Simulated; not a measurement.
# VAs (zincblende): the equilibrium volume, part 3 of 3

At what volume is VAs (zincblende) free of pressure? This structure was made by substitution into a known type, so it needn't be the compound's stable form.

DFT PBE, scalar-relativistic, plane waves, PAW. The steps go on from the part before.

## (7) Next volume: 22.885 Å³/atom

The input, input.yaml:

```yaml
crystal:
  lattice:
    - [0.0, 2.8391347851, 2.8391347851]
    - [2.8391347851, 0.0, 2.8391347851]
    - [2.8391347851, 2.8391347851, 0.0]
  atoms:
    - { symbol: V, position: [0.0, 0.0, 0.0], spin: 1.99 }
    - { symbol: As, position: [0.25, 0.25, 0.25] }
basis:
  ecutwfc: 420
  ecutrho_ratio: 4
kpoints:
  mp_grid: { grid: [12, 12, 12] }
hamiltonian:
  xc: pbe
scf:
  occupations: { method: gaussian, width: 0.05 }
output:
  forces: true
  stress: true
  eigenvalues: true
  populations: true
magnetization:
  spin_polarized: true
```

Command:

```bash
> dft run input.yaml --threads 2 --pin off --max-ram 2662MiB --backend cpu --events-out ev --progress --plain --runs-dir out
```

The program printed:

```text
Warning: RAYON_NUM_THREADS=2 ignored (pool sized by the plan → 2); use --threads N
Engine: dft, aarch64-unknown-linux-gnu
Pseudopotentials: kind: paw
Pseudopotential: V, paw, valence charge 13, recommended cutoff 420 eV (normal), V.paw
Pseudopotential: As, paw, valence charge 15, recommended cutoff 420 eV (normal), As.paw
Functional definition: PBE
  parameter kappa = 0.804
  parameter beta = 0.06672455060314922
  exchange = pbe_x(kappa = kappa, mu = beta*pi^2/3)
  correlation = pbe_c(beta = beta)
Crystal: 2 atoms, lattice volume = 45.771 Å³
Basis set: ecut = 420 eV, 893 PW (Γ), exchange–correlation on 54×54×54 points (8 copies of the dense FFT grid, shifted against one another)
Bands: 19, of which v1, the nominal top of the filled ones, is band 14 counted from 1 (13 counted from 0)
Symmetry: 24 space group operations
Space group: F-43m (ITA 216), of the structure as read, at distance tolerance 3.6e-5 Å
Magnetic group: BNS 216.74 (UNI 1576), of the structure as read, at distance tolerance 3.6e-5 Å
k-points: 72 of 1728 (time reversal used)
Non-local potential: V, projectors of the file, l = 0: 3, l = 1: 2, l = 2: 3, l = 3: 1
Non-local potential: As, projectors of the file, l = 0: 2, l = 1: 2, l = 2: 3, l = 3: 1
PAW form: soft (Blöchl's): semilocal exchange-correlation on the pseudo side does not see the compensation charge
PAW one-centre angular grid: V, 590 points (default); XC on 64 Gauss nodes
PAW one-centre angular grid: As, 590 points (default); XC on 64 Gauss nodes
Initial density: superposition of atomic densities (chi_scale 0.1, normalization cell)
Starting moments: Σ|m| = 1.99 μB on 1 of 2 sites
Initial wavefunctions: pseudopotential atomic-orbital guess
Functional: x = pbe(κ = 0.804, μ = 0.2195149727645171), c = pbe(β = 0.06672455060314922)
SCF iter   1: F=—  HF=-7768.268133 eV  |F-HF|=—  |Δ(HF+E_count)|=         —  Δρ=2.35e-2 (↑2.19e-2 ↓2.35e-2)  dr2=1.04e0  dr2_m=3.10e-2  M=1.969 μB ∫|m|=2.158 μB  β_m=0.30  ethr=3.10e-3  ⟨swp⟩=4.7  Hψ=11011  notcnv=0
Mixer restart at iter 1: flushing history
preconditioner: auto → Kerker (q_TF=auto, 2.514 Å⁻¹)  [metal: Δε(μ)=0.027 eV  Ē_g=6.692 eV  σ=0.050 eV  W_gap=0.28  n_scr=14 (ndim 8)  ℏωp=17.4 eV  f_vac=0.000  D(μ)=1.70/eV (n_scr^D=14)]
spin=Collinear: Kerker preconditioning applied to the charge; magnetization (m = ρ↑ − ρ↓) channel mixes plain (no charge-response kernel on spin).
SCF iter   2: F=—  HF=-7768.052268 eV  |F-HF|=—  |Δ(HF+E_count)|=   2.16e-1  Δρ=1.71e-2 (↑1.54e-2 ↓1.71e-2)  dr2=4.49e-1  dr2_m=2.93e-2  M=2.000 μB ∫|m|=2.247 μB  β_m=0.51  ethr=3.10e-3  ⟨swp⟩=2.0  Hψ=4495  notcnv=0  defer=65
SCF iter   3: F=—  HF=-7768.185203 eV  |F-HF|=—  |Δ(HF+E_count)|=   1.33e-1  Δρ=1.08e-2 (↑1.08e-2 ↓7.52e-3)  dr2=1.74e-1  dr2_m=9.17e-3  M=2.000 μB ∫|m|=2.346 μB  β_m=0.75  ethr=1.60e-3  ⟨swp⟩=2.0  Hψ=3551  notcnv=0  defer=74
SCF iter   4: F=—  HF=-7768.264882 eV  |F-HF|=—  |Δ(HF+E_count)|=         —  Δρ=3.42e-3 (↑3.42e-3 ↓2.72e-3)  dr2=3.32e-2  dr2_m=3.46e-4  M=2.000 μB ∫|m|=2.386 μB  β_m=0.75  ethr=6.21e-4  ⟨swp⟩=2.1  Hψ=4267  notcnv=0  defer=74
Mixer restart at iter 4: flushing history
SCF iter   5: F=—  HF=-7768.260318 eV  |F-HF|=—  |Δ(HF+E_count)|=   4.56e-3  Δρ=2.25e-3 (↑2.25e-3 ↓1.82e-3)  dr2=1.12e-2  dr2_m=1.78e-4  M=2.000 μB ∫|m|=2.383 μB  β_m=0.87  ethr=1.19e-4  ⟨swp⟩=2.0  Hψ=5085  notcnv=0  defer=74
SCF iter   6: F=—  HF=-7768.260591 eV  |F-HF|=—  |Δ(HF+E_count)|=   2.73e-4  Δρ=9.89e-4 (↑9.14e-4 ↓9.89e-4)  dr2=3.38e-3  dr2_m=2.50e-6  M=2.000 μB ∫|m|=2.384 μB  β_m=0.93  ethr=4.01e-5  ⟨swp⟩=2.0  Hψ=4822  notcnv=0  defer=74
SCF iter   7: F=—  HF=-7768.260830 eV  |F-HF|=—  |Δ(HF+E_count)|=   2.39e-4  Δρ=3.27e-4 (↑3.27e-4 ↓3.26e-4)  dr2=3.16e-4  dr2_m=2.32e-6  M=2.000 μB ∫|m|=2.382 μB  β_m=0.94  ethr=1.21e-5  ⟨swp⟩=2.0  Hψ=3969  notcnv=0  defer=74
SCF iter   8: F=—  HF=-7768.260925 eV  |F-HF|=—  |Δ(HF+E_count)|=   9.48e-5  Δρ=1.12e-4 (↑1.12e-4 ↓1.01e-4)  dr2=2.45e-5  dr2_m=2.47e-7  M=2.000 μB ∫|m|=2.382 μB  β_m=0.96  ethr=1.13e-6  ⟨swp⟩=2.0  Hψ=4139  notcnv=0  defer=74
SCF iter   9: F=—  HF=-7768.260950 eV  |F-HF|=—  |Δ(HF+E_count)|=   2.54e-5  Δρ=1.55e-4 (↑1.55e-4 ↓7.03e-5)  dr2=2.50e-5  dr2_m=8.75e-7  M=2.000 μB ∫|m|=2.383 μB  β_m=0.98  ethr=8.76e-8  ⟨swp⟩=2.0  Hψ=4195  notcnv=0  defer=74
SCF iter  10: F=—  HF=-7768.260956 eV  |F-HF|=—  |Δ(HF+E_count)|=   5.17e-6  Δρ=4.15e-5 (↑4.15e-5 ↓1.95e-5)  dr2=9.95e-7  dr2_m=1.25e-7  M=2.000 μB ∫|m|=2.382 μB  β_m=0.99  ethr=8.76e-8  ⟨swp⟩=2.0  Hψ=4610  notcnv=0  defer=74
SCF iter  11: F=—  HF=-7768.260956 eV  |F-HF|=—  |Δ(HF+E_count)|=   9.45e-7  Δρ=1.14e-5 (↑1.14e-5 ↓5.07e-6)  dr2=1.21e-7  dr2_m=7.83e-9  M=2.000 μB ∫|m|=2.382 μB  β_m=1.00  ethr=3.55e-9  ⟨swp⟩=2.0  Hψ=4606  notcnv=0  defer=74
SCF iter  12: F=—  HF=-7768.260957 eV  |F-HF|=—  |Δ(HF+E_count)|=   9.02e-8  Δρ=1.75e-6 (↑1.75e-6 ↓1.47e-6)  dr2=8.56e-9  dr2_m=3.40e-11  M=2.000 μB ∫|m|=2.382 μB  β_m=1.00  ethr=4.33e-10  ⟨swp⟩=2.0  Hψ=3382  notcnv=0  defer=74
SCF iter  13: F=-7768.260957 eV  HF=-7768.260957 eV  |F-HF|=3.24e-10  |Δ(HF+E_count)|=   4.69e-9  Δρ=5.39e-7 (↑4.84e-7 ↓5.39e-7)  dr2=6.77e-10  dr2_m=1.11e-12  M=2.000 μB ∫|m|=2.382 μB  ethr=3.06e-11  ⟨swp⟩=4.4  Hψ=8724  notcnv=0
SCF 1 converged in 13 iterations: F = -7768.260957 eV  dr2 = 6.77e-10
SCF converged after 13 iterations
Magnetization: 2.0000 μB (15.0000 up, 13.0000 down)
Absolute magnetization: 2.3751 μB (∫|ρ↑−ρ↓|, with the PAW one-centre terms)
Spin contamination: 0.0596 ħ² per cell (⟨S²⟩ above its minimum at these occupations)
Per-site moments (μB) at R_I (Å): [(1.8035312500980312, 1.0142396750741776), (-0.13508968418879155, 1.0142396750741776)]
Free energy (F): -7768.260957 eV
Harris-Foulkes:  -7768.260957 eV  (|F-HF|=3.24e-10)
Internal energy: -7768.260714 eV  (E = F + TS)
E sigma→0 (E₀):  -7768.260836 eV
Entropy (-TS):   -0.000242 eV (-0.121 meV/atom)
Fermi energy:    8.672338 eV
--- Per-component energies (eV) ---
  E_band       = -492.583305
  E_kinetic    = 437.496056
  E_local      = -3290.098298  (includes V_loc(G=0)·N_el)
  E_nonlocal   = -712.067277
  E_hartree    = 1641.818642
  E_xc         = -207.902192
  E_vxc        = -242.186700  (∫ρ·V_xc dr)
  E_paw        = -2950.457379  (= ΣΔE_a)
  E_vpaw       = 30.635932  (= ΣTr[D̂ρ^β])
  E_aug_tail   = 0.000269  (compensation charges beyond the density's cutoff)
  E_ewald      = -2687.050535
  E_smearing   = -0.000242  (= −TS)
  E_closure    = 0.000000  (closes the sum)
  Σ components = -7768.260957   (vs F -7768.260957, Δ=0.00e0)
--- Forces (eV/Å), atoms counted from 1 ---
  atom   1  V      0.00000000    -0.00000000     0.00000000
  atom   2  As    -0.00000000     0.00000000     0.00000000
  max |Σ_I F_I| component: 2.92e-16 eV/Å
--- Stress (GPa, compression-positive) ---
        0.005079       0.000000      -0.000000
        0.000000       0.005079      -0.000000
       -0.000000       0.000000       0.005079
  P = ⅓ Tr σ = 0.0051 GPa (0.051 kbar)
--- Band table (eV; the first three rows and the last of 144) ---
  k-point 0 ↑: bands = ["-56.0696", "-29.9479", "-29.9479", "-29.9479", "-25.9231", "-25.9231", "-25.9231", "-25.9206", "-25.9206", "-2.5204", "6.2897", "6.2897", "6.2897", "8.2914", "8.2914", "12.0474", "13.1222", "13.1222", "13.1222"]
  k-point 1 ↑: bands = ["-56.0695", "-29.9484", "-29.9479", "-29.9479", "-25.9236", "-25.9233", "-25.9233", "-25.9204", "-25.9204", "-2.4617", "6.1657", "6.3119", "6.3119", "8.2814", "8.2814", "11.9028", "12.9867", "12.9867", "13.0758"]
  k-point 2 ↑: bands = ["-56.0694", "-29.9498", "-29.9480", "-29.9480", "-25.9252", "-25.9239", "-25.9239", "-25.9201", "-25.9201", "-2.2952", "5.8481", "6.3686", "6.3686", "8.2680", "8.2680", "11.2637", "12.6520", "12.6520", "13.2846"]
  k-point 71 ↓: bands = ["-54.1373", "-28.0450", "-28.0411", "-28.0407", "-25.9610", "-25.9548", "-25.9529", "-25.9496", "-25.9462", "-1.2432", "5.7777", "6.0722", "7.1089", "9.0512", "9.9990", "10.7851", "10.9211", "11.8402", "16.2620"]
--- Löwdin populations: 2 sites ---
  site symbol       q [e]    m [muB]
     0      V     12.2966     2.3081
     1     As     15.6175    -0.3508
  spilling = 0.003069 (of n_electrons = 28.000000)
```

Run time: 8 s. Hardware: 2 threads of Arm Neoverse V2, shared host; peak memory 0.44 GiB.

Result: volume 22.885 Å³/atom, pressure 0.01 GPa, gap on the mesh 0.08 eV, spin moments in the atoms' spheres V 1.80; As -0.14 μB.

## (8) The way to zero pressure

```
step  level      mesh  relaxed  volume (Å³/atom)  pressure (GPa)
   2    PBE  12×12×12  nothing            15.435           55.91
   3    PBE  12×12×12  nothing            17.287           32.59
   4    PBE  12×12×12  nothing            19.362           16.26
   5    PBE  12×12×12  nothing            21.685            4.42
   6    PBE  12×12×12  nothing            23.104           -0.68
   7    PBE  12×12×12  nothing            22.885            0.01
```

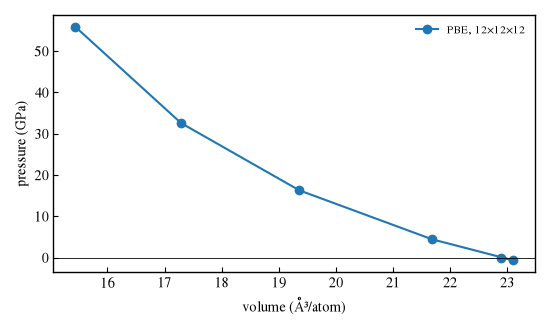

Pressure against volume, run by run.

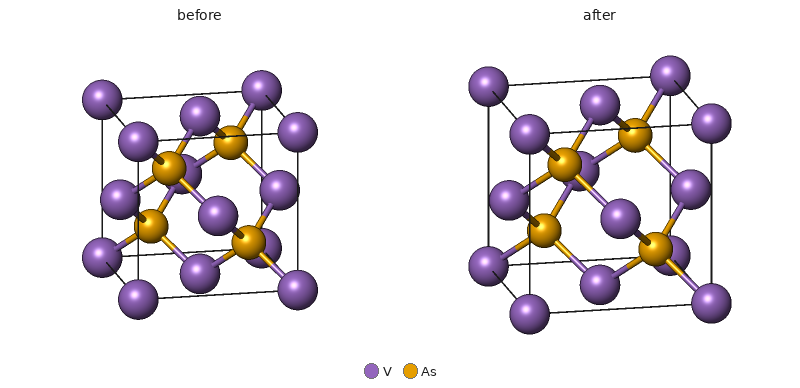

Before and after, drawn at the same scale. Drawn in the start's conventional cell.

How the cell compares, before and after:

| cell as typed | before | after | change |
| --- | --- | --- | --- |
| a (Å) | 3.521 | 4.015 | +14.0 % |
| b (Å) | 3.521 | 4.015 | +14.0 % |
| c (Å) | 3.521 | 4.015 | +14.0 % |
| volume (Å³/atom) | 15.435 | 22.885 | +48.3 % |
| shortest distance (Å) | 2.156 | 2.459 | +14.0 % |
| space group | F-43m | F-43m | same |

## (9) Outcome

The summary covers parts 1 to 3. Changes of volume or cell count from the first structure of part 1.

```
               quantity                                                                      value
                 volume                                                             22.885 Å³/atom
               pressure                                                                   0.01 GPa
      conventional cell  a = 5.678 Å, b = 5.678 Å, c = 5.678 Å, α = 90.00°, β = 90.00°, γ = 90.00°
        gap on the mesh                                                                    0.08 eV
spin moments in spheres                                                        V 1.80; As -0.14 μB
```

**Reading.** Over the 6 runs shown the cell moved from 15.43 to 22.89 Å³/atom, a change of +48.3 %, where the pressure is zero within 0.01 GPa.
